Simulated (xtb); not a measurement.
**C3HO (SMILES [CH]=C=C=O) at GFN2-xTB**

What is the energy change on altering one bond length of C3HO at GFN2-xTB? 

The calculation is run with xtb 6.7.1.

10 further runs of the same task are left out: 10 set aside as unsound or not needed.

## Step 1: Starting point

C3HO has 5 atoms, charge 0, and is taken as a doublet. SMILES: `[CH]=C=C=O`. The shape is that of a GFN2-xTB optimisation.

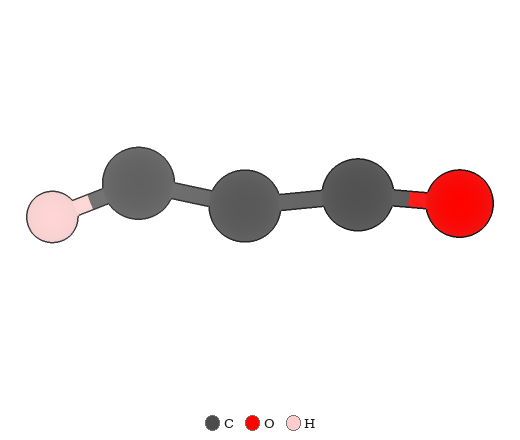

Viewed from a chosen angle; carbon dark grey, oxygen red, hydrogen pink.

## Step 2: Energy and gradient at GFN2-xTB

Contents of in.coord:

```
$coord angs
    -0.2235300     1.2558100    -0.2740600  C
    -0.0619500     0.0346400    -0.0504800  C
     0.4021200    -1.0896200     0.4083700  C
     0.6647700    -2.1929900     0.7028400  O
    -0.7814100     1.9921600    -0.7866600  H
$end
```

Started as:

```sh
$ xtb in.coord --uhf 1 --gfn 2 --grad > in.out
```

Log:

```text
* xtb version 6.7.1
[...]
          :  # basis functions                  17          :
[...]
          :  # electrons                        19          :
[...]
          :  Hamiltonian                  GFN2-xTB          :
[...]
          :  net charge                          0          :
          :  unpaired electrons                  1          :
[...]
   *** convergence criteria satisfied after 11 iterations ***
[...]
         ::                     SUMMARY                     ::
         :::::::::::::::::::::::::::::::::::::::::::::::::::::
         :: total energy             -10.841801757266 Eh    ::
         :: gradient norm              0.000618698591 Eh/a0 ::
         :: HOMO-LUMO gap              0.230287955626 eV    ::
         ::.................................................::
         :: SCC energy               -11.052969429903 Eh    ::
         :: -> isotropic ES            0.012846734943 Eh    ::
         :: -> anisotropic ES          0.000274258638 Eh    ::
         :: -> anisotropic XC          0.010045601258 Eh    ::
         :: -> dispersion             -0.001881608095 Eh    ::
         :: repulsion energy           0.211167672638 Eh    ::
         :: add. restraining           0.000000000000 Eh    ::
         :: total charge              -0.000000000000 e     ::
         :::::::::::::::::::::::::::::::::::::::::::::::::::::
[...]
        10        0.9885           -0.3179181              -8.6510 (HOMO)
        11        0.0115           -0.3094552              -8.4207 (LUMO)
[...]
     #   Z          covCN         q      C6AA      α(0)
     1   6 C        1.911    -0.066    32.906     9.264
     2   6 C        1.962    -0.047    32.325     9.182
     3   6 C        1.839     0.235    25.681     8.187
     4   8 O        0.856    -0.216    18.337     5.741
     5   1 H        0.927     0.095     1.835     2.118
[...]
     #   Z sym  total        # sym  WBO       # sym  WBO       # sym  WBO
 ---------------------------------------------------------------------------
     1   6 C    3.652 --     2 C    2.275     5 H    0.963     4 O    0.210
                             3 C    0.205
     2   6 C    3.951 --     1 C    2.275     3 C    1.545     4 O    0.123
     3   6 C    3.786 --     4 O    2.022     2 C    1.545     1 C    0.205
     4   8 O    2.358 --     3 C    2.022     1 C    0.210     2 C    0.123
     5   1 H    0.991 --     1 C    0.963
 ---------------------------------------------------------------------------
[...]
molecular dipole:
                 x           y           z       tot (Debye)
 q only:       -0.199       0.609      -0.208
   full:       -0.299       0.644      -0.292       1.952
molecular quadrupole (traceless):
[...]
          | TOTAL ENERGY              -10.841801757266 Eh   |
          | GRADIENT NORM               0.000618698591 Eh/α |
          | HOMO-LUMO GAP               0.230287955626 eV   |
           -------------------------------------------------
[...]
```

Standard error:

```text
normal termination of xtb
```

Run time: 0.038 s. Hardware: 1 thread of Intel Xeon Platinum 8259CL at 2.50GHz (Skylake/Cascade Lake), shared host.

## Step 3: The distorted shape, same level

Contents of struc.xyz:

```xyz
5
start
C     -0.24776     1.43896    -0.30759
C     -0.06195     0.03464    -0.05048
C      0.40212    -1.08962     0.40837
O      0.66477    -2.19299     0.70284
H     -0.80564     2.17531    -0.82019
```

Started as:

```sh
$ xtb -c 0 -u 1 --grad -- struc.xyz | tee struc.out
```

Log:

```text
* xtb version 6.7.1
[...]
          :  # basis functions                  17          :
[...]
          :  # electrons                        19          :
[...]
          :  Hamiltonian                  GFN2-xTB          :
[...]
          :  net charge                          0          :
          :  unpaired electrons                  1          :
[...]
   *** convergence criteria satisfied after 12 iterations ***
[...]
         ::                     SUMMARY                     ::
         :::::::::::::::::::::::::::::::::::::::::::::::::::::
         :: total energy             -10.806090014138 Eh    ::
         :: gradient norm              0.212156834033 Eh/a0 ::
         :: HOMO-LUMO gap              0.262710248870 eV    ::
         ::.................................................::
         :: SCC energy               -10.960854445262 Eh    ::
         :: -> isotropic ES            0.013078810186 Eh    ::
         :: -> anisotropic ES          0.000296602962 Eh    ::
         :: -> anisotropic XC          0.012067858795 Eh    ::
         :: -> dispersion             -0.001838780069 Eh    ::
         :: repulsion energy           0.154764431124 Eh    ::
         :: add. restraining           0.000000000000 Eh    ::
         :: total charge               0.000000000000 e     ::
         :::::::::::::::::::::::::::::::::::::::::::::::::::::
[...]
        10        0.9938           -0.3359060              -9.1405 (HOMO)
        11        0.0062           -0.3262516              -8.8778 (LUMO)
[...]
     #   Z          covCN         q      C6AA      α(0)
     1   6 C        1.907    -0.067    32.926     9.267
     2   6 C        1.960    -0.066    32.854     9.256
     3   6 C        1.836     0.246    25.455     8.151
     4   8 O        0.856    -0.218    18.363     5.745
     5   1 H        0.927     0.105     1.744     2.065
[...]
     #   Z sym  total        # sym  WBO       # sym  WBO       # sym  WBO
 ---------------------------------------------------------------------------
     1   6 C    3.460 --     2 C    2.059     5 H    0.961     4 O    0.240
                             3 C    0.199
     2   6 C    3.922 --     1 C    2.059     3 C    1.684     4 O    0.164
     3   6 C    3.869 --     4 O    1.976     2 C    1.684     1 C    0.199
     4   8 O    2.383 --     3 C    1.976     1 C    0.240     2 C    0.164
     5   1 H    0.989 --     1 C    0.961
 ---------------------------------------------------------------------------
[...]
molecular dipole:
                 x           y           z       tot (Debye)
 q only:       -0.207       0.640      -0.217
   full:       -0.315       0.693      -0.309       2.089
molecular quadrupole (traceless):
[...]
          | TOTAL ENERGY              -10.806090014138 Eh   |
          | GRADIENT NORM               0.212156834033 Eh/α |
          | HOMO-LUMO GAP               0.262710248870 eV   |
           -------------------------------------------------
[...]
```

Standard error:

```text
normal termination of xtb
```

Run time: 0.038 s. Hardware: 1 thread of Intel Xeon Platinum 8259CL at 2.50GHz (Skylake/Cascade Lake), shared host.

## Step 4: Results

Level: GFN2-xTB.

| quantity | value |
| --- | --- |
| first shape: total energy | -10.84180 Eh |
| first shape: dipole moment | 1.95 D |
| first shape: HOMO energy (partly filled) | -8.65 eV |
| first shape: LUMO energy | -8.42 eV |
| first shape: dispersion energy | -4.94 kJ/mol |
| first shape: largest force on an atom | 0.021 eV/Å |
| first shape: mean polarisability (D4 model) | 34.5 bohr³ |
| distorted shape: total energy | -10.80609 Eh |
| distorted shape: dipole moment | 2.09 D |
| distorted shape: HOMO energy (partly filled) | -9.14 eV |
| distorted shape: LUMO energy | -8.88 eV |
| distorted shape: dispersion energy | -4.83 kJ/mol |
| distorted shape: largest force on an atom | 8.299 eV/Å |
| distorted shape: mean polarisability (D4 model) | 34.5 bohr³ |
| energy change with the C1–C2 bond stretched from 1.252 to 1.440 Å | 0.972 eV |

With the C1–C2 bond stretched from 1.252 to 1.440 Å the energy rises by 0.97 eV (22.4 kcal/mol). Mulliken charges (distorted shape) run from -0.22 on O4 to +0.25 on C3.
